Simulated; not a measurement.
# Layer-resolved density of states of Bi₂Te₃ quintuple layer bilayer

The density of states of Bi₂Te₃ quintuple layer bilayer, projected onto the atoms of each layer (PBEsol-D3(BJ), 12 × 12 k-points in the plane). Symbols along the top name the layers, the dashed line is the valence edge. The brightest or darkest 1 % of values share one colour.

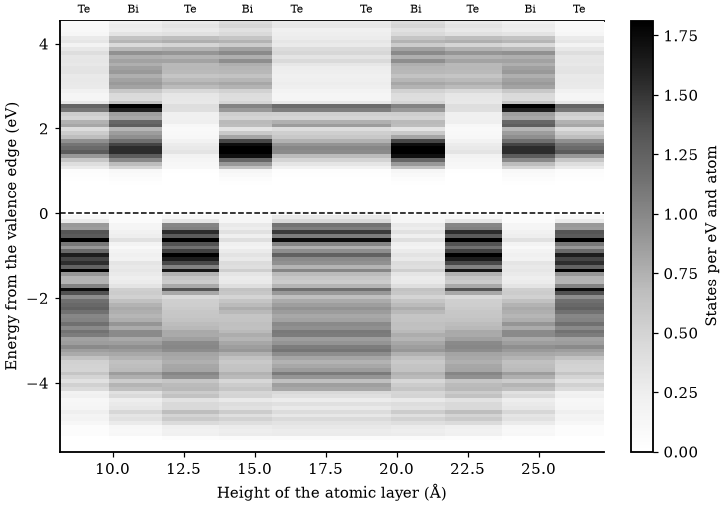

On this mesh of k-points the gap is 0.57 eV, and no layer has states in it. In the top 1 eV of the valence band the Te layers at 12.7 and 22.7 Å have the most states per atom (1.12 per eV), in the lowest 1 eV of the conduction band the Bi layers at 14.8 and 20.7 Å (0.74). Only some of the empty bands were computed, so the map stops below the last of them and may lack states near its top. Spin–orbit coupling is left out.

The run (SCF, bands and DOS, PBEsol-D3(BJ), Bi2Te3, 10 atoms, k-mesh 12×12×1, cutoff 420 eV) took 2.4 min on 4 threads of AMD EPYC 7R13 (Zen 3), shared host.
